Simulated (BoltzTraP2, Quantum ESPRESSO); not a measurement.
## Strain and the band edges of YSb (invented, zincblende type)

Wanted: volume and shear deformation potentials of YSb (invented, zincblende type), with elastic constants from the same runs. The cell was relaxed beforehand at this level; its volume lies 25.5 % under that of the starting entry.

Program: Quantum ESPRESSO 7.5. Level of theory: DFT PBE, scalar-relativistic, plane waves, SSSP efficiency pseudopotentials. Results are calculated unless marked as measured.

### 1. Starting point

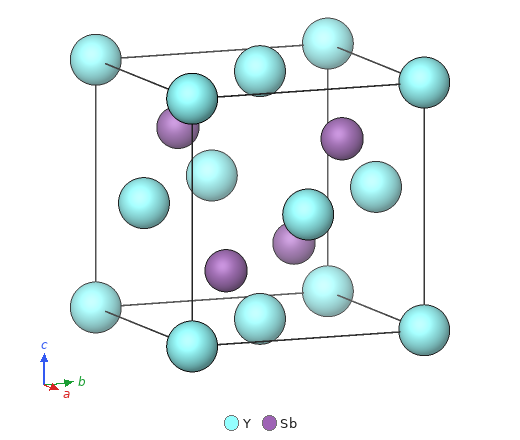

The cell as given, slightly off an axis (yttrium teal, antimony purple). This picture shows the conventional cell, with its axes. Some periodic images of atoms are drawn too.

As a file:

```cif
data_structure
_symmetry_space_group_name_H-M 'P 1'
_symmetry_Int_Tables_number 1
_cell_length_a 4.9141
_cell_length_b 4.9141
_cell_length_c 4.9141
_cell_angle_alpha 60.000
_cell_angle_beta 60.000
_cell_angle_gamma 60.000
_cell_volume 83.91
loop_
_atom_site_label
_atom_site_type_symbol
_atom_site_fract_x
_atom_site_fract_y
_atom_site_fract_z
_atom_site_occupancy
Y1 Y 0.00000 0.00000 0.00000 1
Sb2 Sb 0.25000 0.25000 0.25000 1
```

### 2. Ground state

The self-consistent density of the unstrained cell, on which its band runs build.

File scf.in:

```
&CONTROL
  calculation = 'scf'
  prefix      = 'x'
  outdir      = './tmp'
  pseudo_dir  = './pseudo'
  tprnfor     = .true.
  tstress     = .true.
/
&SYSTEM
  ibrav       = 0
  nat         = 2
  ntyp        = 2
  ecutwfc     = 45.0
  ecutrho     = 360.0
  occupations = 'fixed'
  nbnd        = 15
/
&ELECTRONS
  conv_thr         = 1.0d-12
  mixing_beta      = 0.7
  electron_maxstep = 100
/
ATOMIC_SPECIES
 Y      88.9058  Y.upf
 Sb    121.7600  Sb.upf
CELL_PARAMETERS angstrom
     0.000000000    3.474765682    3.474765682
     3.474765682    0.000000000    3.474765682
     3.474765682    3.474765682    0.000000000
ATOMIC_POSITIONS crystal
 Y      0.000000000   0.000000000   0.000000000
 Sb     0.250000000   0.250000000   0.250000000
K_POINTS automatic
 6 6 6 0 0 0
```

Command:

```console
> OMP_NUM_THREADS=1 mpirun -n 4 pw.x -nk 4 -in scf.in > scf.out
```

The log of the run:

```text
Program PWSCF v.7.5

     This program is part of the open-source Quantum ESPRESSO suite
     for quantum simulation of materials; please cite
         "P. Giannozzi et al., J. Phys.:Condens. Matter 21 395502 (2009);
         "P. Giannozzi et al., J. Phys.:Condens. Matter 29 465901 (2017);
         "P. Giannozzi et al., J. Chem. Phys. 152 154105 (2020);
     in publications or presentations arising from this work. More details at

     Message from routine setup:
[...]
Computing stress (Cartesian axis) and pressure

     negative rho (up, down):  4.255E-02 0.000E+00
          total   stress  (Ry/bohr**3)                   (kbar)     P=       -1.17
  -0.00000793  -0.00000000  -0.00000000           -1.17       -0.00       -0.00
  -0.00000000  -0.00000793   0.00000000           -0.00       -1.17        0.00
  -0.00000000   0.00000000  -0.00000793           -0.00        0.00       -1.17

     Writing all to output data dir ./tmp/x.save/ :
     XML data file, charge density, pseudopotentials, collected wavefunctions

   JOB DONE.
[key lines of the parts left out:]
!    total energy              =    -272.54481300 Ry
convergence has been achieved in  15 iterations
```

The job ended after 12 s (4 MPI ranks of Arm Neoverse V1, shared host; peak memory 0.13 GiB).

This step gave:

```yaml
free_energy: -3708.1611 eV
energy_per_atom: -1854.0805 eV
volume_per_atom: 41.95 Å³
pressure: -0.1170 GPa
gap_on_the_ground_state_mesh: 1.469 eV
```

At this level the gap is 1.47 eV on the k-mesh of the self-consistent run, which can miss the band edges.

### 3. Curvature at the band edges

Central differences along 13 directions give the curvature at each extremum. Two step lengths are used, which the caption names.

File bands.in:

```
&CONTROL
  verbosity = 'high'
  calculation = 'bands'
  prefix      = 'x'
  outdir      = './tmp'
  pseudo_dir  = './pseudo'
/
&SYSTEM
  nbnd = 21
  ibrav       = 0
  nat         = 2
  ntyp        = 2
  ecutwfc     = 45.0
  ecutrho     = 360.0
  occupations = 'fixed'
/
&ELECTRONS
  diago_full_acc = .true.
  diago_thr_init = 1.0d-9
  conv_thr         = 1.0d-12
  mixing_beta      = 0.7
  electron_maxstep = 100
/
ATOMIC_SPECIES
 Y      88.9058  Y.upf
 Sb    121.7600  Sb.upf
CELL_PARAMETERS angstrom
     0.000000000    3.474765682    3.474765682
     3.474765682    0.000000000    3.474765682
     3.474765682    3.474765682    0.000000000
ATOMIC_POSITIONS crystal
 Y      0.000000000   0.000000000   0.000000000
 Sb     0.250000000   0.250000000   0.250000000
K_POINTS crystal
 106
   0.000000000 -0.500000000 -0.500000000 1
   0.000000000 -0.477878955 -0.477878955 1
   0.022121045 -0.500000000 -0.477878955 1
   0.022121045 -0.477878955 -0.500000000 1
   0.015641941 -0.484358059 -0.468716118 1
  -0.015641941 -0.484358059 -0.500000000 1
   0.015641941 -0.468716118 -0.484358059 1
  -0.015641941 -0.500000000 -0.484358059 1
      [... 98 more points cut here ...]
```

Command:

```console
> OMP_NUM_THREADS=1 mpirun -n 4 pw.x -nk 4 -in bands.in > bands.out
```

The log of the run:

```text
[banner, memory and clock lines left out]
Program PWSCF v.7.5

     Atomic positions and unit cell read from directory:
     ./tmp/x.save/

     Message from routine setup:
     using ibrav=0 with symmetry is DISCOURAGED, use correct ibrav instead

     G-vector sticks info

     bravais-lattice index     =            0
     lattice parameter (alat)  =       9.2862  a.u.
     unit-cell volume          =     566.2434 (a.u.)^3
     number of atoms/cell      =            2
     number of atomic types    =            2
     number of electrons       =        26.00
[...]
8.7732   8.7732  12.0825  12.7923  14.8346

          k =-0.7071 0.0313 0.0000 (  2884 PWs)   bands (ev):

[...]
8.7659   8.7983  12.1119  12.7956  14.8225

          k =-0.7071 0.0000 0.0313 (  2884 PWs)   bands (ev):

[...]
8.7659   8.7983  12.1119  12.7956  14.8225

     [... levels at further points cut ...]
          k =-0.6710-0.0361-0.0361 (  2899 PWs)   bands (ev):

   -37.1494 -21.4822 -21.4821 -21.4773 -21.4632 -21.4617 -17.1436 -17.1186
   -17.1181  -1.9439   3.4478   5.2056   5.2408   6.7275   7.9234   8.5494
     8.8217   8.8290  12.0841  12.7929  14.7630

     XML data file, pseudopotentials, collected wavefunctions
```

Elapsed: 16 s, on 4 MPI ranks; peak memory 0.11 GiB; 63 s of CPU time.

Numbers from this step:

```
gap                             : 1.468 eV
least direct gap at the extrema : 1.468 eV
```

Principal masses from central differences at 0.008 and 0.03 1/Å; none where several bands meet, where no mass tensor could be fitted or where the gap at the point is too small for a parabola; 0.04 and 0.08 1/Å away from Γ, where the plane-wave count jumps with k. Band extrema:

| band | point | k1 | k2 | k3 | valleys in the zone | degeneracy | E - E_VBM (eV) | direct gap there (eV) | m1 (m_e) | m2 (m_e) | m3 (m_e) | DOS mass of one valley (m_e) | conductivity mass (m_e) | non-parabolicity (1/eV) |
| --- | --- | --- | --- | --- | --- | --- | --- | --- | --- | --- | --- | --- | --- | --- |
| conduction | X | 0 | -0.5 | -0.5 | 3 | 1 | 1.468 | 1.468 | 2.14 | 3.59 | 3.59 | 3.02 | 2.93 | - |
| valence | X | 0 | -0.5 | -0.5 | 3 | 2 | 0 | 1.468 | - | - | - | - | - | - |

The refined gap is 1.468 eV, within a few meV of the value on the ground-state mesh. Spin–orbit coupling is left out, and with these heavy atoms it can move the edges and change the masses.

### 4. Ground state of the strained cell: uniform, +1 %

Uniform scaling of the cell gives the volume potentials and the stiffness against it.

The cell differs from the one that the last finished run ended in (a 4.914 → 4.963 Å, b 4.914 → 4.963 Å, c 4.914 → 4.963 Å).

Changes to scf.in since step 2:

```diff
@@ -18,3 +18,3 @@
 &ELECTRONS
-  conv_thr         = 1.0d-12
+  conv_thr         = 1.0d-10
   mixing_beta      = 0.7
@@ -26,5 +26,5 @@
 CELL_PARAMETERS angstrom
-     0.000000000    3.474765682    3.474765682
-     3.474765682    0.000000000    3.474765682
-     3.474765682    3.474765682    0.000000000
+     0.000000000    3.509513339    3.509513339
+     3.509513339    0.000000000    3.509513339
+     3.509513339    3.509513339    0.000000000
 ATOMIC_POSITIONS crystal
```

Command:

```console
> OMP_NUM_THREADS=1 mpirun -n 4 pw.x -nk 4 -in scf.in > scf.out
```

The log of the run:

```text
[banner, memory and clock lines left out]
Program PWSCF v.7.5

     Message from routine setup:
     using ibrav=0 with symmetry is DISCOURAGED, use correct ibrav instead

     G-vector sticks info

     bravais-lattice index     =            0
     lattice parameter (alat)  =       9.3791  a.u.
     unit-cell volume          =     583.4012 (a.u.)^3
     number of atoms/cell      =            2
     number of atomic types    =            2
     number of electrons       =        26.00
[...]
Total force =     0.000000     Total SCF correction =     0.000000

     Computing stress (Cartesian axis) and pressure

     negative rho (up, down):  4.290E-02 0.000E+00
          total   stress  (Ry/bohr**3)                   (kbar)     P=      -11.71
  -0.00007963  -0.00000000  -0.00000000          -11.71       -0.00       -0.00
  -0.00000000  -0.00007963  -0.00000000           -0.00      -11.71       -0.00
  -0.00000000  -0.00000000  -0.00007963           -0.00       -0.00      -11.71

     XML data file, charge density, pseudopotentials, collected wavefunctions
[key lines of the parts left out:]
!    total energy              =    -272.54417868 Ry
convergence has been achieved in  20 iterations
```

The job ended after 17 s (4 MPI ranks; peak memory 0.25 GiB).

The run ends at a pressure of -1.17 GPa.

### 5. Strained cell: uniform, +1 %

The levels at the band extrema in this cell.

File bands.in:

```
&CONTROL
  verbosity = 'high'
  calculation = 'bands'
  prefix      = 'x'
  outdir      = './tmp'
  pseudo_dir  = './pseudo'
/
&SYSTEM
  nbnd = 20
  ibrav       = 0
  nat         = 2
  ntyp        = 2
  ecutwfc     = 45.0
  ecutrho     = 360.0
  occupations = 'fixed'
/
&ELECTRONS
  diago_full_acc = .true.
  diago_thr_init = 1.0d-9
  conv_thr         = 1.0d-10
  mixing_beta      = 0.7
  electron_maxstep = 100
/
ATOMIC_SPECIES
 Y      88.9058  Y.upf
 Sb    121.7600  Sb.upf
CELL_PARAMETERS angstrom
     0.000000000    3.509513339    3.509513339
     3.509513339    0.000000000    3.509513339
     3.509513339    3.509513339    0.000000000
ATOMIC_POSITIONS crystal
 Y      0.000000000   0.000000000   0.000000000
 Sb     0.250000000   0.250000000   0.250000000
K_POINTS crystal
 6
   0.000000000  0.500000000  0.500000000 1
   0.500000000  0.000000000  0.500000000 1
   0.500000000  0.500000000  0.000000000 1
   0.000000000  0.500000000  0.500000000 1
   0.500000000  0.000000000  0.500000000 1
   0.500000000  0.500000000  0.000000000 1
```

Command:

```console
> OMP_NUM_THREADS=1 mpirun -n 4 pw.x -nk 4 -in bands.in > bands.out
```

The log of the run:

```text
[banner, memory and clock lines left out]
Program PWSCF v.7.5

     Atomic positions and unit cell read from directory:
     ./tmp/x.save/

     Message from routine setup:
     using ibrav=0 with symmetry is DISCOURAGED, use correct ibrav instead

     G-vector sticks info

     bravais-lattice index     =            0
     lattice parameter (alat)  =       9.3791  a.u.
     unit-cell volume          =     583.4012 (a.u.)^3
     number of atoms/cell      =            2
     number of atomic types    =            2
     number of electrons       =        26.00
[...]
8.4240   8.4240  11.6217  12.3580

          k = 0.0000 0.0000 0.7071 (  2954 PWs)   bands (ev):

[...]
8.4240   8.4240  11.6217  12.3580

          k = 0.7071 0.0000 0.0000 (  2954 PWs)   bands (ev):

[...]
8.4240   8.4240  11.6217  12.3580

     [... levels at further points cut ...]
          k = 0.0000 0.0000 0.7071 (  2954 PWs)   bands (ev):

   -37.5172 -21.7497 -21.7497 -21.7456 -21.7326 -21.7313 -17.4968 -17.4750
   -17.4750  -2.1841   3.2161   4.9748   4.9748   6.4704   7.5707   8.2643
     8.4240   8.4240  11.6217  12.3580

     XML data file, pseudopotentials, collected wavefunctions
```

Wall time 2.5 s (4 MPI ranks); peak memory 0.25 GiB.

From the highest filled level of the list; bands 1 to 13 are filled. Levels at the listed points:

| k1 | k2 | k3 | band 11 (eV) | band 12 (eV) | band 13 (eV) | band 14 (eV) | band 15 (eV) | band 16 (eV) |
| --- | --- | --- | --- | --- | --- | --- | --- | --- |
| 0 | 0.5 | 0.5 | -1.759 | 0 | 0 | 1.496 | 2.596 | 3.289 |
| 0.5 | 0 | 0.5 | -1.759 | 0 | 0 | 1.496 | 2.596 | 3.289 |
| 0.5 | 0.5 | 0 | -1.759 | 0 | 0 | 1.496 | 2.596 | 3.289 |
| 0 | 0.5 | 0.5 | -1.759 | 0 | 0 | 1.496 | 2.596 | 3.289 |
| 0.5 | 0 | 0.5 | -1.759 | 0 | 0 | 1.496 | 2.596 | 3.289 |
| 0.5 | 0.5 | 0 | -1.759 | 0 | 0 | 1.496 | 2.596 | 3.289 |

### 6. Ground state of the strained cell: uniform, -1 %

The same strain reversed: the difference of the two runs gives the linear term.

The cell differs from the one that the last finished run ended in (a 4.963 → 4.865 Å, b 4.963 → 4.865 Å, c 4.963 → 4.865 Å).

Changes to scf.in since step 4:

```diff
@@ -26,5 +26,5 @@
 CELL_PARAMETERS angstrom
-     0.000000000    3.509513339    3.509513339
-     3.509513339    0.000000000    3.509513339
-     3.509513339    3.509513339    0.000000000
+     0.000000000    3.440018025    3.440018025
+     3.440018025    0.000000000    3.440018025
+     3.440018025    3.440018025    0.000000000
 ATOMIC_POSITIONS crystal
```

Command:

```console
> OMP_NUM_THREADS=1 mpirun -n 4 pw.x -nk 4 -in scf.in > scf.out
```

The log of the run:

```text
[banner, memory and clock lines left out]
Program PWSCF v.7.5

     Message from routine setup:
     using ibrav=0 with symmetry is DISCOURAGED, use correct ibrav instead

     G-vector sticks info

     bravais-lattice index     =            0
     lattice parameter (alat)  =       9.1934  a.u.
     unit-cell volume          =     549.4254 (a.u.)^3
     number of atoms/cell      =            2
     number of atomic types    =            2
     number of electrons       =        26.00
[...]
Total force =     0.000000     Total SCF correction =     0.000000

     Computing stress (Cartesian axis) and pressure

     negative rho (up, down):  4.257E-02 0.000E+00
          total   stress  (Ry/bohr**3)                   (kbar)     P=       10.81
   0.00007346  -0.00000000  -0.00000000           10.81       -0.00       -0.00
  -0.00000000   0.00007346  -0.00000000           -0.00       10.81       -0.00
  -0.00000000  -0.00000000   0.00007346           -0.00       -0.00       10.81

     XML data file, charge density, pseudopotentials, collected wavefunctions
[key lines of the parts left out:]
!    total energy              =    -272.54413071 Ry
convergence has been achieved in  13 iterations
```

The job ended after 10 s (4 MPI ranks; peak memory 0.25 GiB).

The run ends at a pressure of 1.08 GPa.

### 7. Strained cell: uniform, -1 %

Changes to bands.in since step 5:

```diff
@@ -27,5 +27,5 @@
 CELL_PARAMETERS angstrom
-     0.000000000    3.509513339    3.509513339
-     3.509513339    0.000000000    3.509513339
-     3.509513339    3.509513339    0.000000000
+     0.000000000    3.440018025    3.440018025
+     3.440018025    0.000000000    3.440018025
+     3.440018025    3.440018025    0.000000000
 ATOMIC_POSITIONS crystal
```

Command:

```console
> OMP_NUM_THREADS=1 mpirun -n 4 pw.x -nk 4 -in bands.in > bands.out
```

The log of the run:

```text
[banner, memory and clock lines left out]
Program PWSCF v.7.5

     Atomic positions and unit cell read from directory:
     ./tmp/x.save/

     Message from routine setup:
     using ibrav=0 with symmetry is DISCOURAGED, use correct ibrav instead

     G-vector sticks info

     bravais-lattice index     =            0
     lattice parameter (alat)  =       9.1934  a.u.
     unit-cell volume          =     549.4254 (a.u.)^3
     number of atoms/cell      =            2
     number of atomic types    =            2
     number of electrons       =        26.00
[...]
9.1115   9.1115  12.6137  13.2430

          k = 0.0000 0.0000 0.7071 (  2778 PWs)   bands (ev):

[...]
9.1115   9.1115  12.6137  13.2430

          k = 0.7071 0.0000 0.0000 (  2778 PWs)   bands (ev):

[...]
9.1115   9.1115  12.6137  13.2430

     [... levels at further points cut ...]
          k = 0.0000 0.0000 0.7071 (  2778 PWs)   bands (ev):

   -36.7704 -21.2067 -21.2067 -21.2011 -21.1858 -21.1839 -16.7812 -16.7513
   -16.7513  -1.6833   3.6472   5.5363   5.5363   6.9738   8.2414   8.9462
     9.1115   9.1115  12.6137  13.2430

     XML data file, pseudopotentials, collected wavefunctions
```

Wall time 2.2 s (4 MPI ranks); peak memory 0.25 GiB; 8.4 s of CPU time.

From the highest filled level of the list; bands 1 to 13 are filled. Levels at the listed points:

| k1 | k2 | k3 | band 11 (eV) | band 12 (eV) | band 13 (eV) | band 14 (eV) | band 15 (eV) | band 16 (eV) |
| --- | --- | --- | --- | --- | --- | --- | --- | --- |
| 0 | 0.5 | 0.5 | -1.889 | 0 | 0 | 1.437 | 2.705 | 3.41 |
| 0.5 | 0 | 0.5 | -1.889 | 0 | 0 | 1.437 | 2.705 | 3.41 |
| 0.5 | 0.5 | 0 | -1.889 | 0 | 0 | 1.437 | 2.705 | 3.41 |
| 0 | 0.5 | 0.5 | -1.889 | 0 | 0 | 1.437 | 2.705 | 3.41 |
| 0.5 | 0 | 0.5 | -1.889 | 0 | 0 | 1.437 | 2.705 | 3.41 |
| 0.5 | 0.5 | 0 | -1.889 | 0 | 0 | 1.437 | 2.705 | 3.41 |

### 8. Ground state of the strained cell: along z, +1 %

A stretch along z lowers the symmetry: it can split degenerate edges and shift valleys on the z axis against those on x and y.

The cell differs from the one that the last finished run ended in (a 4.865 → 4.939 Å, b 4.865 → 4.939 Å, c 4.865 → 4.914 Å, γ 60.0 → 59.7°).

Changes to scf.in since step 6:

```diff
@@ -26,5 +26,5 @@
 CELL_PARAMETERS angstrom
-     0.000000000    3.440018025    3.440018025
-     3.440018025    0.000000000    3.440018025
-     3.440018025    3.440018025    0.000000000
+     0.000000000    3.474765682    3.509513339
+     3.474765682    0.000000000    3.509513339
+     3.474765682    3.474765682    0.000000000
 ATOMIC_POSITIONS crystal
```

Command:

```console
> OMP_NUM_THREADS=1 mpirun -n 4 pw.x -nk 4 -in scf.in > scf.out
```

The log of the run:

```text
[banner, memory and clock lines left out]
Program PWSCF v.7.5

     Message from routine setup:
     using ibrav=0 with symmetry is DISCOURAGED, use correct ibrav instead

     G-vector sticks info

     bravais-lattice index     =            0
     lattice parameter (alat)  =       9.3328  a.u.
     unit-cell volume          =     571.9059 (a.u.)^3
     number of atoms/cell      =            2
     number of atomic types    =            2
     number of electrons       =        26.00
[...]
Total force =     0.000000     Total SCF correction =     0.000000

     Computing stress (Cartesian axis) and pressure

     negative rho (up, down):  4.267E-02 0.000E+00
          total   stress  (Ry/bohr**3)                   (kbar)     P=       -4.84
  -0.00003171   0.00000000  -0.00000000           -4.66        0.00       -0.00
   0.00000000  -0.00003171  -0.00000000            0.00       -4.66       -0.00
  -0.00000000   0.00000000  -0.00003530           -0.00        0.00       -5.19

     XML data file, charge density, pseudopotentials, collected wavefunctions
[key lines of the parts left out:]
!    total energy              =    -272.54473511 Ry
convergence has been achieved in  13 iterations
```

It took 14 s on 4 MPI ranks; peak memory 0.25 GiB; 57 s of CPU time.

The run ends at a pressure of -0.48 GPa.

(Part 1 of 3 ends here.)

[Launcher and loader lines and one remark on files are left out of these logs.]

[Logs are printed without paths, hosts, clocks, repeated set-up lines and the standing remarks that a program may print on its own settings, such as how far it seeks lower states.]

[Hosts, paths, dates, database ids (printed as entryN), source tags and the programs' standing remarks are cut or masked in the printed files.]
